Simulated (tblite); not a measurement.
C$_{6}$H$_{5}$F$_{2}$NO: molecular dynamics (part 1 of 2)

C$_{6}$H$_{5}$F$_{2}$NO, SMILES FC(F)Oc1ccccn1, computed with GFN2-xTB Langevin dynamics, gas phase (tblite 0.8.0).

It belongs to a series of runs on one base structure; here: H on C replaced by OCHF2.

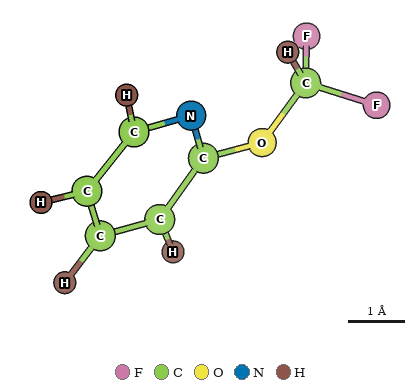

Fig. 1: The starting structure (ball-and-stick view, seen at a tilt). Bond lengths as drawn: C–C 1.38 to 1.39 Å, C–F 1.35 Å, C–H 1.08 to 1.10 Å, C–N 1.32 to 1.33 Å and C–O 1.36 to 1.37 Å.

Input file
```
{"job": {"kind": "md", "xc": "GFN2-xTB", "basis": "xTB", "temperature": 400, "steps": 2000, "every": 50}, "charge": 0, "multiplicity": 1}
F      3.373389    -0.080425     1.202327
C      2.612284     0.300104     0.156037
F      3.456127     0.402699    -0.890773
O      1.682446    -0.655785    -0.103251
C      0.355472    -0.309083    -0.062410
C     -0.567706    -1.314422    -0.344592
C     -1.906661    -0.978961    -0.308639
C     -2.271491     0.325921     0.003699
C     -1.268252     1.238303     0.266654
N      0.021531     0.929467     0.234450
H      2.178696     1.290614     0.368515
H     -0.221228    -2.306322    -0.579277
H     -2.658747    -1.723571    -0.522172
H     -3.307367     0.621486     0.041240
H     -1.482906     2.267964     0.516282
```

The first line tells a small driver script what to run in tblite; the rest is the geometry in Å.

Hardware: 1 CPU thread, shared host.

Command:
```bash
OMP_NUM_THREADS=1 python <driver script> task.json out
```

Log
```
t/fs     T/K      E/eV
    0.0   319.0   -866.76429
   25.0   161.3   -866.39610
   50.0   361.7   -866.34192
   75.0   320.0   -866.34594
  100.0   325.7   -866.19881
  125.0   318.1   -866.27593
  150.0   405.7   -866.07638
  175.0   354.5   -866.03381
  200.0   373.1   -865.92737
  225.0   417.1   -865.80617
  250.0   446.8   -866.11151
  275.0   433.1   -866.02773
  300.0   464.8   -866.09566
  325.0   534.7   -866.22775
  350.0   400.2   -865.80884
  375.0   437.6   -865.91682
  400.0   500.7   -865.94496
  425.0   639.9   -866.22037
  450.0   412.4   -865.75159
  475.0   418.7   -865.73593
  500.0   460.9   -866.14663
  525.0   383.4   -866.00526
  550.0   475.5   -866.31819
  575.0   500.9   -866.26176
  600.0   586.4   -866.22324
  625.0   444.8   -866.04421
  650.0   393.1   -865.83508
  675.0   413.4   -865.92610
  700.0   375.1   -865.89202
  725.0   293.5   -865.95513
  750.0   438.1   -866.04082
  775.0   421.3   -866.03768
  800.0   370.1   -865.90901
  825.0   523.1   -866.13192
  850.0   400.7   -866.06948
  875.0   362.3   -866.10690
  900.0   587.8   -866.31374
  925.0   295.1   -865.81733
  950.0   487.7   -866.06622
  975.0   374.1   -866.08170
 1000.0   414.6   -865.96853
```

Trajectory as extended XYZ (Å, eV, eV/Å), 31 of the 41 frames kept, from step=0 to step=40
```
15
Properties=species:S:1:pos:R:3:forces:R:3 step=0 time_fs=0.0 energy=-866.76429 temperature=319.0
F     3.3734   -0.0804    1.2023   -0.0003  -0.0017   0.0016
C     2.6123    0.3001    0.1560    0.0002  -0.0026   0.0002
F     3.4561    0.4027   -0.8908    0.0003   0.0024  -0.0001
O     1.6824   -0.6558   -0.1033   -0.0009  -0.0026  -0.0007
C     0.3555   -0.3091   -0.0624   -0.0029   0.0009   0.0002
C    -0.5677   -1.3144   -0.3446   -0.0010  -0.0016  -0.0019
C    -1.9067   -0.9790   -0.3086    0.0003   0.0002  -0.0022
C    -2.2715    0.3259    0.0037    0.0013  -0.0019   0.0019
C    -1.2683    1.2383    0.2667   -0.0001   0.0013   0.0006
N     0.0215    0.9295    0.2344    0.0008   0.0020  -0.0003
H     2.1787    1.2906    0.3685    0.0005   0.0042  -0.0003
H    -0.2212   -2.3063   -0.5793   -0.0004  -0.0020  -0.0009
H    -2.6587   -1.7236   -0.5222    0.0001   0.0011   0.0036
H    -3.3074    0.6215    0.0412    0.0042  -0.0009  -0.0014
H    -1.4829    2.2680    0.5163   -0.0019   0.0010  -0.0005
15
Properties=species:S:1:pos:R:3:forces:R:3 step=1 time_fs=25.0 energy=-866.39610 temperature=161.3
F     3.3758   -0.0592    1.1542    0.8801  -0.0756   0.6018
C     2.6299    0.3141    0.1312   -1.3361  -0.8048   0.2131
F     3.4557    0.4769   -0.9220   -0.5825  -0.4357   0.1242
O     1.6647   -0.7273    0.0039    0.8714   1.2277  -0.7174
C     0.3429   -0.3525   -0.0308    0.6677   0.3194  -0.2028
C    -0.5842   -1.3260   -0.3935   -0.4698   0.9380   0.9356
C    -1.9209   -0.9854   -0.3026    0.6497   0.8517   0.2172
C    -2.2878    0.3255    0.0183   -0.0619  -0.3068  -0.2049
C    -1.2707    1.2066    0.2411    1.3151   2.0378  -0.7283
N     0.0428    0.9084    0.2087   -1.1068  -0.3526   0.1070
H     2.1427    1.2702    0.3792   -0.0274   0.0504  -0.2203
H    -0.2621   -2.3064   -0.5750    0.3157  -0.9427  -0.3754
H    -2.6243   -1.7248   -0.5175   -1.1006  -0.8402  -0.2821
H    -3.2962    0.7177    0.0422    0.0237  -0.4589  -0.0029
H    -1.4299    2.3215    0.2253   -0.0382  -1.2077   0.5351
15
Properties=species:S:1:pos:R:3:forces:R:3 step=3 time_fs=75.0 energy=-866.34594 temperature=320.0
F     3.3885   -0.0233    1.0832   -0.4712  -0.3071   0.0345
C     2.4466    0.3176    0.1603    0.3765   2.0294   0.6246
F     3.1923    0.6280   -0.9190   -0.0108  -0.1499  -0.5074
O     1.5761   -0.6455   -0.0892   -1.3643  -1.1494   0.2184
C     0.1818   -0.3600    0.0331    1.7512  -0.5531  -1.1181
C    -0.7397   -1.3944   -0.2485    3.0975  -0.6339   0.2050
C    -2.0459   -1.0860   -0.2636   -0.3019  -0.3569  -0.2469
C    -2.3725    0.2397   -0.0591   -0.9001   0.4560   0.0602
C    -1.4152    1.1948    0.1633    1.5277  -1.6789  -0.0759
N    -0.0849    0.8945    0.1776   -2.0874   0.4432   0.3945
H     1.9687    1.3021    0.4935    0.3394  -0.9058  -0.1127
H    -0.2801   -2.3697   -0.4649   -0.5350   0.4358   0.2290
H    -2.7309   -1.8840   -0.4812   -0.4967   0.1803   0.0057
H    -3.4142    0.4782   -0.1194   -0.3099   0.4531   0.1343
H    -1.5941    2.1890    0.3736   -0.6150   1.7373   0.1548
15
Properties=species:S:1:pos:R:3:forces:R:3 step=4 time_fs=100.0 energy=-866.19881 temperature=325.7
F     3.2563   -0.0086    1.0870    0.3416   0.2886  -0.0259
C     2.3922    0.3797    0.1096    0.8241   2.1001   1.2429
F     3.1610    0.7221   -0.9456    0.1010  -0.5582  -0.4061
O     1.5713   -0.6138   -0.0611   -2.6383  -0.9518  -0.9432
C     0.1585   -0.3271   -0.0659    2.1235  -1.3336   0.5175
C    -0.7055   -1.4185   -0.1906    1.0735   1.5014  -0.2204
C    -2.0145   -1.0487   -0.2620   -1.0450  -1.3972   0.5351
C    -2.5201    0.2236    0.0017    0.9650  -0.1944  -0.4542
C    -1.5262    1.1598    0.1694    1.0344   1.9555  -0.1299
N    -0.2009    0.8878    0.1433   -1.3080   0.6540  -0.2519
H     1.9300    1.3650    0.4117    0.0173  -0.6657   0.1188
H    -0.2753   -2.3825   -0.2778   -0.1297  -0.5982  -0.2174
H    -2.6646   -1.8888   -0.4100   -0.7249  -0.0673  -0.0952
H    -3.5891    0.3579   -0.0116    0.2016   0.4176   0.0489
H    -1.5815    2.2794    0.2214   -0.8364  -1.1510   0.2810
15
Properties=species:S:1:pos:R:3:forces:R:3 step=5 time_fs=125.0 energy=-866.27593 temperature=318.1
F     3.1899    0.0486    1.1802   -0.0077   0.0762  -0.7515
C     2.3547    0.4584    0.1986    0.0440  -1.6522  -1.4643
F     3.0402    0.7403   -0.9605    0.3087   0.1513   1.1368
O     1.5110   -0.5732   -0.1750   -1.2374   0.3163   0.8983
C     0.1103   -0.3086   -0.0724    1.8652  -1.0342  -0.6034
C    -0.7647   -1.4156   -0.2275    1.0922   0.6693   0.4378
C    -2.1096   -1.1535   -0.1466   -0.2169  -0.2129  -1.3244
C    -2.4840    0.1951   -0.0298   -2.0818  -0.9009   1.3683
C    -1.5363    1.1322    0.2223    0.7633   1.4917  -0.0155
N    -0.2094    0.9375    0.0962   -1.4028  -0.2971   0.5150
H     1.8377    1.3249    0.5346   -0.4866   1.0271   0.2548
H    -0.2776   -2.3757   -0.3032   -0.3349  -0.0408  -0.0969
H    -2.8420   -1.9475   -0.3955    0.4860   0.6435   0.5460
H    -3.5739    0.4097    0.1816    1.3462  -0.0419  -0.5917
H    -1.7769    2.1524    0.5248   -0.1376  -0.1953  -0.3094
15
Properties=species:S:1:pos:R:3:forces:R:3 step=7 time_fs=175.0 energy=-866.03381 temperature=354.5
F     3.1546   -0.0148    1.0954    0.2544   0.0403  -0.6014
C     2.3491    0.4330    0.1060   -1.9053   0.8297   1.0983
F     3.0689    0.8294   -0.9504    0.0434  -0.6850   0.1247
O     1.4081   -0.5446   -0.1425    0.4977  -0.1340  -0.5192
C     0.0484   -0.3197   -0.0665   -0.1996  -1.5240  -1.6186
C    -0.8014   -1.4332   -0.2919    1.1217   0.4126   0.9071
C    -2.1335   -1.3031   -0.0561    0.0653   3.3520   0.7269
C    -2.6026    0.0150    0.2041    0.7914  -0.6678   0.3291
C    -1.6886    1.0633    0.2866   -3.2164   0.2926  -0.8871
N    -0.4486    0.8668    0.0096    2.6315   1.7569   1.0778
H     1.8156    1.3453    0.4996    0.3271  -0.2183  -0.1598
H    -0.4245   -2.3977   -0.4388    0.8056  -1.0374  -0.2262
H    -2.7498   -2.0925    0.1834   -1.1920  -1.5776  -0.4013
H    -3.6180    0.1845    0.4364   -0.8286   0.0722   0.1761
H    -2.0966    2.1013    0.4018    0.8037  -0.9123  -0.0265
15
Properties=species:S:1:pos:R:3:forces:R:3 step=8 time_fs=200.0 energy=-865.92737 temperature=373.1
F     3.1802   -0.0024    0.9526   -0.1426  -0.5464   0.7934
C     2.2516    0.4173    0.1001   -0.0620   2.0782  -0.1610
F     3.0121    0.7137   -0.9868   -0.2950   0.3887  -0.3281
O     1.3559   -0.5206   -0.2267    1.3913  -0.6549  -0.2679
C     0.0539   -0.2662   -0.2286   -2.5092  -2.1153   2.1923
C    -0.7621   -1.4680   -0.1322   -1.0895   0.9496  -1.4747
C    -2.1443   -1.3332    0.0065   -0.4849   1.6475  -0.2331
C    -2.6979   -0.0340    0.2746    0.7881  -0.4147  -0.6408
C    -1.7634    1.0308    0.2058   -2.0357  -0.0408   0.9185
N    -0.4516    0.9062    0.0739   -0.0406   0.2462  -0.7813
H     1.7627    1.3905    0.5139    0.6596  -1.1554  -0.5903
H    -0.5049   -2.4536   -0.4908    0.8900   0.2200   0.2731
H    -2.8326   -2.1539   -0.2482    0.5423   0.2883   0.6912
H    -3.8150    0.0987    0.4162    1.7174  -0.0077  -0.2108
H    -2.1648    2.0642    0.3674    0.6708  -0.8834  -0.1805
15
Properties=species:S:1:pos:R:3:forces:R:3 step=9 time_fs=225.0 energy=-865.80617 temperature=417.1
F     3.1291   -0.0304    0.8811   -0.4807   0.6685  -0.4999
C     2.2240    0.4307   -0.0688    1.6795   1.6424   0.4623
F     3.0086    0.6222   -1.1940   -0.7156  -0.0795   0.8287
O     1.3430   -0.5243   -0.2594   -0.1016  -0.1047   0.0595
C     0.0277   -0.2703   -0.0089   -0.9181  -1.8142  -2.1590
C    -0.7199   -1.4840   -0.2208   -3.0674   0.4805   2.0125
C    -2.1355   -1.3866    0.0615    1.3898   3.1529  -0.5896
C    -2.6920   -0.0154    0.1820    2.9218  -1.6305  -0.0409
C    -1.7907    1.0898    0.1220    0.3761  -3.4464   0.1758
N    -0.4375    0.9573    0.0206   -1.5494  -0.6499   0.5791
H     1.8111    1.4773    0.2599    0.6106  -1.5928  -0.4373
H    -0.3417   -2.5187   -0.2926    0.2998   1.1710  -0.0907
H    -2.7988   -2.2403    0.1314    0.2751   0.2025  -0.1674
H    -3.7297    0.0729    0.4232   -0.1672   0.2933  -0.1413
H    -2.1378    2.0503    0.2684   -0.5526   1.7071   0.0082
15
Properties=species:S:1:pos:R:3:forces:R:3 step=11 time_fs=275.0 energy=-866.02773 temperature=433.1
F     3.1738    0.0099    0.7357   -1.0105  -0.0005  -1.0027
C     2.2320    0.3707   -0.2255   -0.1327  -1.7980   0.1700
F     2.8737    0.5751   -1.3550    0.8189  -0.2627  -0.7249
O     1.2707   -0.6420   -0.4412    1.4460   1.3036   1.0275
C    -0.0068   -0.3651   -0.0691   -0.8987   0.3713  -0.1099
C    -0.8403   -1.4534    0.1281    0.2543  -3.1525  -0.4868
C    -2.1984   -1.3178    0.1390   -1.6901   1.7135  -0.6015
C    -2.6902    0.0259    0.0172   -1.8936  -2.6293   0.8678
C    -1.8021    1.0350    0.0788   -0.4140   2.5432  -0.1951
N    -0.4941    0.8626   -0.0257    0.8898   0.2814  -0.0012
H     1.8376    1.3151    0.0385   -0.9390   1.1078   0.8180
H    -0.4358   -2.5097    0.0898   -0.1468   1.3811   0.2290
H    -3.0146   -2.0766    0.1192    1.3906   0.2277   0.2334
H    -3.8120    0.0905    0.0348    1.3434   0.5241  -0.1416
H    -2.1992    2.1201    0.1174    0.9824  -1.6107  -0.0820
15
Properties=species:S:1:pos:R:3:forces:R:3 step=12 time_fs=300.0 energy=-866.09566 temperature=464.8
F     3.1657    0.0478    0.5795    1.8620  -0.4756   1.4517
C     2.2499    0.4717   -0.2340   -1.3761  -2.1193  -0.6777
F     2.8345    0.6090   -1.4147    0.1618   0.0142  -0.9500
O     1.3421   -0.6137   -0.2772    0.0170   0.7109  -0.0429
C    -0.0116   -0.4677   -0.1008    0.1674   0.7092  -0.2884
C    -0.8268   -1.5954    0.0329    0.2630  -0.7712   0.5342
C    -2.1781   -1.3207    0.1622   -1.2337  -0.2673  -0.0119
C    -2.6517   -0.0099    0.0940   -0.6845  -1.0705   0.2798
C    -1.7568    1.0059   -0.0067    0.3990  -1.2652   0.5274
N    -0.4680    0.7733   -0.0631    1.1203   0.0657  -0.3617
H     1.9533    1.4313    0.0881   -1.2317   1.2156   0.4313
H    -0.3616   -2.6022    0.1830   -0.6369   1.0641  -0.3749
H    -3.0383   -2.0016    0.3452    1.3813  -0.2757  -0.1833
H    -3.7074    0.1592    0.2666    0.1226   0.1339  -0.2452
H    -2.0839    1.9539    0.2071   -0.3313   2.3312  -0.0885
15
Properties=species:S:1:pos:R:3:forces:R:3 step=13 time_fs=325.0 energy=-866.22775 temperature=534.7
F     3.2626    0.2158    0.6240   -0.5041  -0.0012  -0.6087
C     2.1976    0.4088   -0.1962    0.8345   0.7694  -0.5837
F     2.7661    0.6394   -1.4976   -0.8450  -0.7874   1.6645
O     1.3823   -0.6627   -0.1029    0.6970  -0.1589  -0.7932
C     0.0242   -0.4867   -0.1785   -0.2887  -0.7782   0.9313
C    -0.7861   -1.6373   -0.0485   -1.8057   2.0166   0.0376
C    -2.1961   -1.4194    0.1296    1.9180   0.0124  -0.1041
C    -2.6321   -0.1157    0.2325    2.5501   0.4719  -0.9134
C    -1.7127    0.9239   -0.0264   -0.3242  -1.3298  -0.3628
N    -0.4135    0.7485   -0.2192   -0.8579   0.2644   0.0517
H     1.7263    1.3813    0.0568   -0.0091  -0.2774  -0.0219
H    -0.3406   -2.5774   -0.1413    0.3316  -1.0688  -0.0117
H    -2.9317   -2.2023    0.1659    0.2583  -0.3641   0.0874
H    -3.6093    0.1926    0.2941   -2.0309   0.1522   0.3836
H    -2.1364    1.8594   -0.2749    0.0761   1.0788   0.2435
15
Properties=species:S:1:pos:R:3:forces:R:3 step=15 time_fs=375.0 energy=-865.91682 temperature=437.6
F     3.2772    0.4751    0.7596   -1.1892  -0.7447  -0.9938
C     2.1609    0.4057   -0.0716    0.2953   1.9455   1.1164
F     2.5866    0.6358   -1.3224    0.3678  -0.4345  -0.1538
O     1.4481   -0.7394    0.0524    1.9934  -1.0650  -0.3960
C     0.1352   -0.6281   -0.2177   -0.0538   2.0697   0.5070
C    -0.7023   -1.7118   -0.1427    0.1072  -1.9981   0.8456
C    -2.0376   -1.5265    0.1768    0.5679   0.8537  -1.5750
C    -2.5190   -0.2122    0.0524   -0.5975   0.2377  -0.2895
C    -1.6186    0.8200   -0.2244    1.4789  -1.2814   0.9314
N    -0.2579    0.6385   -0.2748   -3.3287  -0.5678  -0.1172
H     1.5206    1.3090    0.1860    0.5749  -0.5982   0.0524
H    -0.2903   -2.7501   -0.1272   -0.1723   1.1077   0.0220
H    -2.5707   -2.4406    0.3140   -0.7853   0.1171   0.2486
H    -3.6041    0.0483    0.0681    1.0625  -0.3923   0.3595
H    -1.8991    1.8284   -0.0663   -0.3213   0.7506  -0.5577
15
Properties=species:S:1:pos:R:3:forces:R:3 step=16 time_fs=400.0 energy=-865.94496 temperature=500.7
F     3.2443    0.3526    0.7338    0.9457   0.5774   0.1575
C     2.1942    0.5369   -0.0609   -0.5384  -2.0541   0.7110
F     2.6324    0.7574   -1.2969    0.0414  -0.3611  -0.2707
O     1.5301   -0.6988    0.1194   -1.0890   0.4325  -0.5524
C     0.1274   -0.6992    0.0878    1.4630   4.2790  -1.2130
C    -0.6794   -1.7752    0.1545    0.1167  -1.4212   0.1075
C    -2.0147   -1.6035   -0.0174   -1.5367   1.7135   0.5621
C    -2.5505   -0.2817   -0.0521    1.4057  -1.7233  -0.4555
C    -1.6901    0.7806   -0.2301    2.3202  -2.4399  -0.0061
N    -0.3549    0.5486   -0.2233   -0.6635  -1.2851   0.6513
H     1.6145    1.3898    0.2400   -0.4792   0.5669   0.3477
H    -0.4050   -2.7866    0.3125    0.9800  -0.5106   0.0080
H    -2.6030   -2.5104   -0.0415   -0.4199   0.4124   0.0583
H    -3.5758   -0.1860   -0.0302   -1.8905   0.4067  -0.1295
H    -1.9224    1.7228   -0.6010   -0.6556   1.4066   0.0240
15
Properties=species:S:1:pos:R:3:forces:R:3 step=17 time_fs=425.0 energy=-866.22037 temperature=639.9
F     3.3153    0.3319    0.7713    0.9585  -0.7206   0.5332
C     2.1991    0.4925    0.1148   -0.9549  -1.3736  -1.8441
F     2.5484    0.8264   -1.1589    0.0597   0.4420   0.3459
O     1.4541   -0.6901   -0.0230    0.2598   0.5673   1.2895
C     0.0840   -0.5894    0.1206    0.3132   1.6471  -0.5852
C    -0.6726   -1.7391    0.3115    1.8920   0.1169  -0.2455
C    -1.9670   -1.6444    0.0044   -3.6850  -0.6284   0.6487
C    -2.5669   -0.3977   -0.2330   -0.7295   0.1933   0.1573
C    -1.7757    0.7329   -0.1621   -0.0521   0.4872  -0.6904
N    -0.4489    0.6288   -0.0601    0.0898  -0.7440   0.2041
H     1.6562    1.2688    0.6006   -0.8329   0.9838   0.1538
H    -0.2306   -2.6720    0.5592    0.4532  -0.4123   0.0962
H    -2.6142   -2.5627    0.1653    0.6604   1.1904  -0.5458
H    -3.6486   -0.2482   -0.3889    0.7251  -0.4509   0.0044
H    -2.2226    1.7593   -0.3545    0.8427  -1.2982   0.4781
15
Properties=species:S:1:pos:R:3:forces:R:3 step=19 time_fs=475.0 energy=-865.73593 temperature=418.7
F     3.2645    0.3079    0.7245    0.2386   0.8090  -0.0389
C     2.1263    0.7191    0.0600    0.3923   0.0942   2.7683
F     2.5288    0.9981   -1.1485   -0.1056   0.6447  -0.8988
O     1.4088   -0.4120    0.1400   -0.7230  -0.5920  -0.0891
C     0.0541   -0.4019    0.1676   -1.0500  -0.7588  -0.3109
C    -0.5867   -1.6791    0.2769    0.6901   1.8336  -0.0479
C    -1.9431   -1.6715    0.1668   -0.6494   0.2443  -0.1301
C    -2.6368   -0.4823   -0.0173    2.8079   1.3267   0.0271
C    -1.9361    0.6918   -0.1278    2.9361  -2.9698   0.9823
N    -0.5817    0.7166   -0.0111   -0.7198   0.5487  -0.5477
H     1.6931    1.6218    0.6795    0.5670  -1.1422  -1.3927
H     0.1405   -2.3969    0.5186    0.0135  -1.4081  -0.0455
H    -2.6759   -2.4293    0.1100    0.3243  -1.6908   0.4343
H    -3.6339   -0.3839    0.0923   -3.0288  -0.2340  -0.1991
H    -2.3094    1.5985   -0.2903   -1.6933   3.2945  -0.5112
15
Properties=species:S:1:pos:R:3:forces:R:3 step=20 time_fs=500.0 energy=-866.14663 temperature=460.9
F     3.2981    0.5375    0.7179   -1.0375   0.2948  -0.7188
C     2.0912    0.7448    0.0190    1.1020   1.2514   2.1618
F     2.4830    0.9944   -1.2399   -0.5320  -0.0014   0.3731
O     1.3971   -0.3702    0.2196   -0.4961  -1.0762  -0.7733
C     0.0339   -0.3727    0.0730   -1.3275  -0.2833   0.0684
C    -0.6223   -1.6405    0.2110   -0.1024   0.9101   0.0116
C    -2.0146   -1.6249    0.2286   -0.2035   0.0193   0.3776
C    -2.6637   -0.3929    0.1251    1.9658  -0.0774  -0.2525
C    -1.9676    0.7560   -0.0754    1.9032   0.7833  -0.5140
N    -0.6094    0.7665   -0.1312   -0.3784  -0.4066   0.4478
H     1.5823    1.6340    0.5699    0.7152  -0.6473  -1.2989
H     0.0439   -2.4813    0.3069   -0.3514  -0.2162   0.0505
H    -2.7875   -2.4061    0.3961    1.5332  -0.1602  -0.2258
H    -3.6754   -0.3575    0.1374   -2.7934   0.0679   0.1412
H    -2.3987    1.7450   -0.2490    0.0027  -0.4581   0.1513
```

Timing: the tblite run behind this (15 atoms in its input) took 37 s (wall time) on one thread of Intel Xeon at 2.5 GHz, with a peak memory of 0.18 GiB. The machine was shared with other jobs.
